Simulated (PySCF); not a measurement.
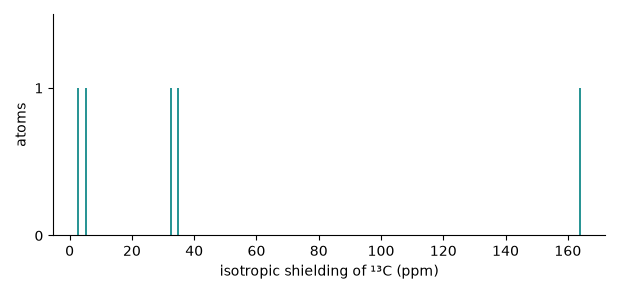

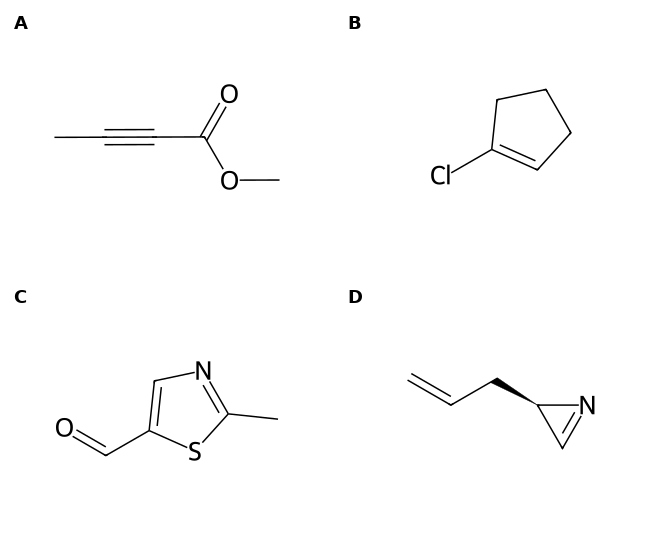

The sticks are computed shieldings of one of the molecules, for one fixed geometry (GFN2-xTB) with near-equal lines merged to their mean. Low shielding means a high chemical shift. Method: GIAO PBE0/pcSseg-1 NMR shielding, non-relativistic, gas phase (PySCF 2.14.0).

Which molecule gives this pattern?

Answer. C, `Cc1ncc(C=O)s1`. Its 5 C atoms give lines at 2.8, 5.4, 32.6, 34.9, 163.9 ppm.

Run times: 4 timed runs behind this (PBE0/pcSseg-1 NMR shielding; inputs of 13 atoms) took 13 to 25 s of wall time each, on one thread (processor not recorded).
